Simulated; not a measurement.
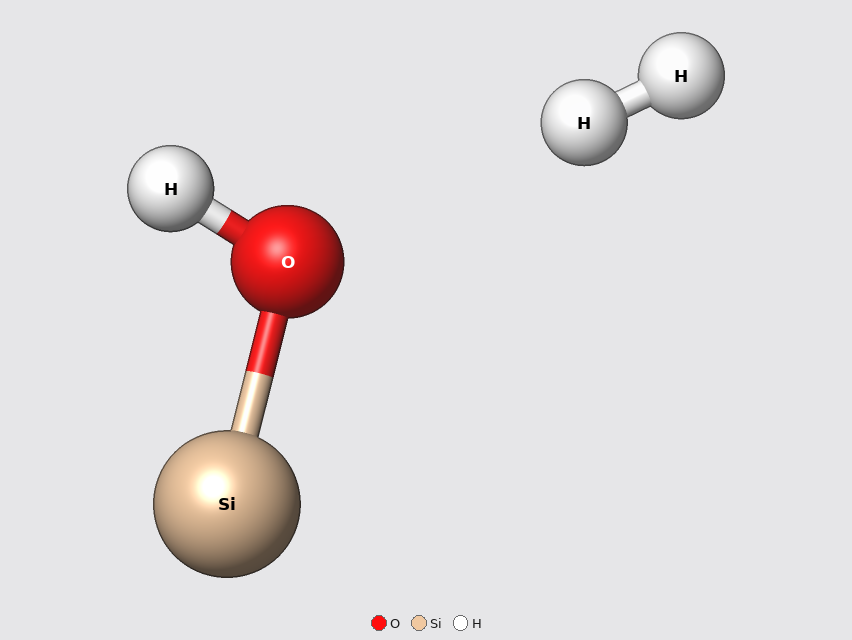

State: charge −1, singlet. Computed geometry: PBE0-D4/def2-TZVPD optimisation. No frequency run is at hand to confirm it as a minimum. Level of theory: RHF-CCSD(T), frozen core/def2-TZVPPD.

### What is the T1 diagnostic?

0.017.

Timing: the CCSD(T)/def2-TZVPPD run behind this (5 atoms in its input) took 5.5 s of wall time on 2 threads of Intel Xeon 6975P-C. The host was shared, and the program was a development build.
